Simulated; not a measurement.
# A defect in a wire: (4,1) BN nanotube, K placed on top of one B, part 2 of 5

Wanted: the relaxed defect and the transmission past it, beside the channels of the perfect wire.

DFT PBE, plane waves, PAW; relaxation of a wire's period (the session's first sound run).

So far: Starting point; Relaxing the period.

### Step 2. Relaxing the period (continued)

Relaxation path:

```csv
step,energy less that of the first step (eV),largest force component (eV/Å),pressure (GPa),volume (Å³)
1,0.0000,3.2790,5.01,726.73
2,-2.9606,0.9279,1.41,722.83
3,-3.2195,0.1170,0.16,721.96
4,-3.2253,0.0508,-0.01,721.87
5,-3.2241,0.0582,0.00,722.27
6,-3.2265,0.0013,0.00,721.75
7*,-3.2206,0.0013,0.00,721.75
```

Relaxation steps marked * repeat the geometry before them on a plane-wave basis chosen anew for their cell, so energy and pressure can jump there. Relaxation step 5 was tried and not accepted.

Forces are held to the 2 operations that the run works with; a distortion that breaks them can't arise in this run.

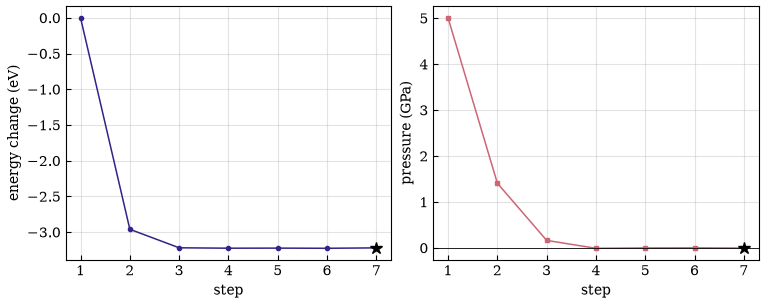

Energy and pressure along the relaxation. Stars mark steps on a basis chosen anew.

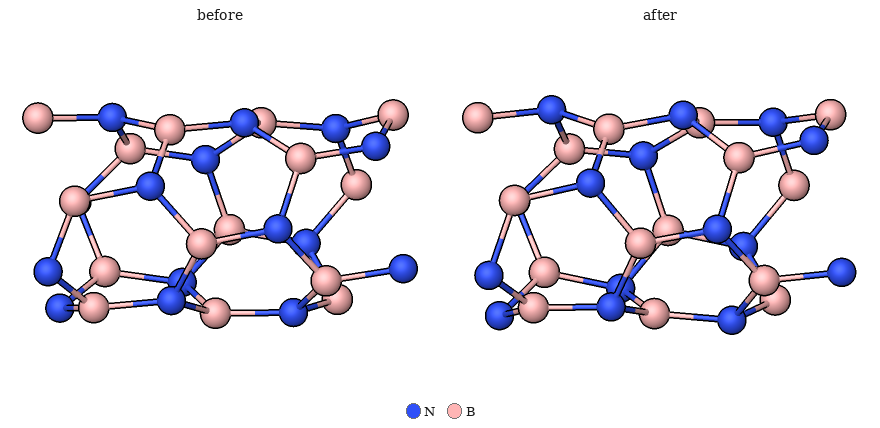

The structure before and after the relaxation, drawn at the same scale.

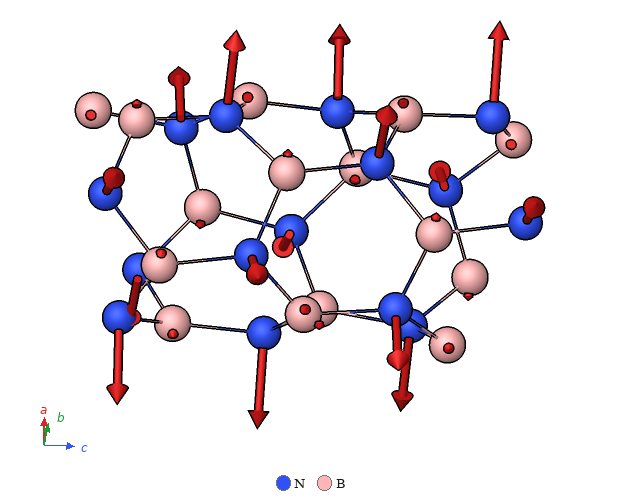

Displacements in the relaxation, exaggerated, measured against the changing cell; the longest in the cell stands for 0.15 Å. Some periodic images of atoms are drawn too.

```csv
cell as run,before,after,change
c (Å),6.645,6.599,-0.7 %
```

The atoms that moved most (Å, along periodic axes as changes of fractional coordinates times the final cell, across vacuum about the mean position):

```csv
atom,dx,dy,dz,length
N11,-0.111,0.094,0.000,0.145
N26,0.111,-0.094,0.000,0.145
N28,0.116,0.087,0.000,0.145
N13,-0.116,-0.087,0.000,0.145
N16,0.059,-0.133,0.000,0.145
N1,-0.059,0.133,0.000,0.145
N21,-0.141,0.037,0.000,0.145
N8,0.141,-0.037,0.000,0.145
```

Final coordinates:

```xyz
28
Lattice="10.4630 0.0000 0.0000 0.0000 10.4530 0.0000 0.0000 0.0000 6.5992" Properties=species:S:1:pos:R:3
N     4.2569    6.9457    0.0002
B     7.0688    5.2124   -0.0003
N     3.3387    4.6586    0.4716
B     5.6543    7.0144    0.4711
B     3.5827    6.0363    0.9425
N     5.3641    3.2547    0.9430
B     4.0753    3.7991    1.4139
N     7.1836    4.9168    1.4143
N     5.9680    7.0605    1.8857
B     6.3661    3.7815    1.8853
N     3.6074    6.3525    2.3571
B     6.8929    6.0109    2.3566
N     3.7725    3.8935    2.8284
B     4.8366    7.0206    2.8280
B     3.3946    5.2406    3.2993
N     6.2066    3.5073    3.2998
B     4.8092    3.4386    3.7707
N     7.1247    5.7944    3.7712
N     5.0993    7.1983    4.2426
B     6.8807    4.4167    4.2421
N     3.2798    5.5362    4.7139
B     6.3881    6.6539    4.7135
B     4.0973    6.6715    5.1849
N     4.4954    3.3925    5.1853
B     3.5705    4.4421    5.6562
N     6.8560    4.1005    5.6567
B     5.6268    3.4324    6.1276
N     6.6909    6.5595    6.1280
```

Numbers from this step:

| Property | Result |
| --- | --- |
| cell length along the wire | 6.599 Å |

The cell's length comes to 6.599 Å with spin left out.

### Step 3. The perfect wire

This step: DFT PBE, plane waves, PAW; channels and complex bands of a perfect wire.

At the relaxed period the Bloch states of the perfect wire are found at each energy: those that move forward count the open channels, and those that decay describe how a disturbance dies away inside the wire itself. An energy step of 0.035 eV is under the 0.039 eV that the program asks for its thermal average at 300 K.

File input.yaml:

```yaml
crystal:
  lattice:
    - [10.463, 0.0, 0.0]
    - [0.0, 10.453, 0.0]
    - [0.0, 0.0, 6.5991975036]
  atoms:
    - { symbol: "N", position: [0.406849087, 0.664468533, 3.1981e-05] }
    - { symbol: B, position: [0.675603475, 0.498652871, 0.99996199] }
    - { symbol: "N", position: [0.319099356, 0.44567426, 0.071459928] }
    - { symbol: B, position: [0.540404467, 0.67103928, 0.071394801] }
    - { symbol: B, position: [0.342418296, 0.577470185, 0.142827183] }
    - { symbol: "N", position: [0.512674584, 0.311362784, 0.142889799] }
    - { symbol: B, position: [0.389495461, 0.363441265, 0.214259249] }
    - { symbol: "N", position: [0.686573633, 0.470368698, 0.214319977] }
    - { symbol: "N", position: [0.570394499, 0.675454826, 0.285745816] }
    - { symbol: B, position: [0.608440093, 0.361759697, 0.28568793] }
    - { symbol: "N", position: [0.344779966, 0.607720195, 0.357173029] }
    - { symbol: B, position: [0.658787806, 0.575039916, 0.357111322] }
    - { symbol: "N", position: [0.360558641, 0.372479517, 0.428603666] }
    - { symbol: B, position: [0.462261854, 0.671630583, 0.42853333] }
    - { symbol: B, position: [0.324438031, 0.501347129, 0.49996199] }
    - { symbol: "N", position: [0.593192418, 0.335531467, 0.500031981] }
    - { symbol: B, position: [0.459637039, 0.32896072, 0.571394801] }
    - { symbol: "N", position: [0.68094215, 0.55432574, 0.571459928] }
    - { symbol: "N", position: [0.487366921, 0.688637216, 0.642889799] }
    - { symbol: B, position: [0.657623209, 0.422529815, 0.642827183] }
    - { symbol: "N", position: [0.313467873, 0.529631302, 0.714319977] }
    - { symbol: B, position: [0.610546045, 0.636558735, 0.714259249] }
    - { symbol: B, position: [0.391601413, 0.638240303, 0.78568793] }
    - { symbol: "N", position: [0.429647007, 0.324545174, 0.785745816] }
    - { symbol: B, position: [0.3412537, 0.424960084, 0.857111322] }
    - { symbol: "N", position: [0.65526154, 0.392279805, 0.857173029] }
    - { symbol: B, position: [0.537779652, 0.328369417, 0.92853333] }
    - { symbol: "N", position: [0.639482864, 0.627520483, 0.928603666] }
kpoints:
  mp_grid: { grid: [1, 1, 13] }
scf:
  occupations: { method: fermi_dirac, width: 0.05 }
hamiltonian:
  xc: pbe
output:
  transmission:
    e_range: [-1.26, 1.26]
    de: 0.035
    kmesh: [1, 1]
    reduced_basis: true
    leads: [[0, 0]]
basis:
  ecutwfc: "350 eV"
```

Started as:

```bash
$ dft run input.yaml --threads 4 --pin off --max-ram 16384MiB --backend cpu --events-out ev --progress --plain --runs-dir out
```

Numbers of over 12 decimals in the logs are rounded to 6 here.

The log of the run:

```text
Warning: basis.ecutwfc = 350 eV is below the records' recommended 420 eV, and the density's cutoff is lower with it unless basis.ecutrho_ratio is high enough to keep the records' density cutoff: compare with a run at a higher cutoff
[...]
Crystal: 28 atoms, lattice volume = 721.753 Å³
Basis set: ecut = 350 eV, 10709 PW (Γ)
Bands: 84, of which v1, the nominal top of the filled ones, is band 56 counted from 1 (55 counted from 0)
Symmetry: 2 space group operations
[...]
k-points: 7 of 13 (time reversal used)
[...]
SCF iter   1: F=—  HF=-7582.184821 eV  |F-HF|=—  |Δ(HF+E_count)|=         —  Δρ=4.43e-3  dr2=9.64e-2  ethr=1.77e-3  ⟨swp⟩=12.3  Hψ=3693  notcnv=0  defer=89
[...]
SCF iter   7: F=-7582.197117 eV  HF=-7582.197117 eV  |F-HF|=6.91e-8  |Δ(HF+E_count)|=   7.30e-7  Δρ=3.48e-6  dr2=8.59e-8  ethr=8.93e-11  ⟨swp⟩=18.7  Hψ=3598  notcnv=0
SCF 1 converged in 7 iterations: F = -7582.197117 eV  dr2 = 8.59e-8
[...]
transmission: 8 of 8 steps passed
Second SCF, for the conductance: iteration 1, dr2 2.152e-7 eV
Second SCF, for the conductance: iteration 2, dr2 3.156e-8 eV
transmission: 8 of 8 steps passed
SCF converged after 7 iterations
Free energy (F): -7582.197117 eV
[...]
Internal energy: -7582.197117 eV  (E = F + TS)
E sigma→0 (E₀):  -7582.197117 eV
Fermi energy:    -0.784758 eV
[...]
--- Band table (eV; the first three rows and the last of 7) ---
  k-point 0: bands = [... 52 lower, -3.4021, -2.7060, -2.3519, -2.3512, 1.6308, 1.6339, 1.7309, 1.7435, ... 24 higher]
  k-point 1: bands = [... 52 lower, -3.3865, -2.7171, -2.4526, -2.2707, 1.4282, 1.4370, 1.8446, 2.0520, ... 24 higher]
  k-point 2: bands = [... 52 lower, -3.3537, -2.7499, -2.5682, -2.2175, 1.1628, 1.2337, 2.0624, 2.3728, ... 24 higher]
  k-point 6: bands = [... 52 lower, -3.0604, -3.0232, -2.5590, -2.3991, 0.6150, 0.6548, 2.8563, 2.8825, ... 24 higher]
--- Transmission ---
  basis      : 793 plane waves across, 8 finite elements along
  points     : 1, standing for a mesh of 1 x 1
  filling    : by a second SCF (2 iterations) under fermi_dirac of width 0.025852 eV on a mesh of 1 x 1 x 14, whose Fermi level is -0.788205 eV
  energies   : 73 from -1.260000 to 1.260000 eV about the Fermi level, 0.035000 eV apart; the leads are filled to 0.000000 eV, and channels, transmission and decay are at 0.000000 eV
  crystal 0  : B14N14, at the sites [0, 0], period 6.5992 Å: whole cells are its period
    offset         : up to 0.0000 Å between an atom of the period and one for which it stands
    channels       : 0.000000e0 a spin
    conductance    : none, crystal 0 has no channel at the energies, or these end too early or step too widely for 300 K: set another output.transmission.e_range or a lower de, or, where they end at an eighth of basis.ecutwfc, a higher one
    slowest decay  : 0.3440 /Å at (0.0000, 0.0000)
```

It took 24 min on 4 threads of Arm Neoverse V1, shared host; peak memory 8.2 GiB.

Numbers from this step:

| Quantity | Value |
| --- | --- |
| channels at the energy nearest the Fermi level, one spin | 0 |
| slowest decay in the lead at the energy nearest the Fermi level | 0.344 Å⁻¹ |
| band gap | 2.814 eV |

The open channels of the lead, one spin stays at 0 for energy from -1.26 to 1.26 eV.

The slowest values at each energy, most degenerate partners merged, listed up to 1.5 1/Å. Im kz of the slowest decaying states against energy, zero at the Fermi level:

```csv
energy (eV),decay 1 (Å⁻¹),decay 2 (Å⁻¹),decay 3 (Å⁻¹),decay 4 (Å⁻¹)
-1.190,0.240,0.345,0.371,0.456
-1.015,0.310,0.351,0.386,0.465
-0.805,0.356,0.372,0.401,0.474
-0.595,0.358,0.415,0.419,0.483
-0.385,0.356,0.428,0.456,0.490
-0.210,0.352,0.437,0.482,0.496
0.000,0.344,0.447,0.502,0.507
0.210,0.332,0.456,0.507,0.526
0.385,0.318,0.462,0.511,0.539
0.595,0.295,0.469,0.515,0.550
0.805,0.265,0.474,0.518,0.557
1.015,0.222,0.478,0.521,0.550
1.190,0.170,0.480,0.522,0.543
```

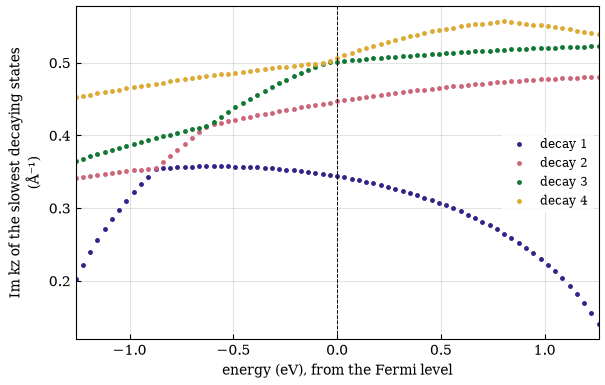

Im kz of the slowest decaying states, plotted against energy.

By hand: a barrier of this wire, of length L, would pass T ∝ exp(−2κL) at this energy; with κ = 0.344 Å⁻¹ one decade takes ln 10 / (2κ) = 3.35 Å.

At the computed energy nearest the Fermi level there are 0 channels a spin; the gap is 2.81 eV.

(Continued in part 3 of 5.)

[Logs are printed without paths, hosts, clocks, repeated set-up lines and the standing remarks that a program may print on its own settings, such as how far it seeks lower states.]

[Hosts, paths, dates, database ids (printed as entryN), source tags and the programs' standing remarks are cut or masked in the printed files.]
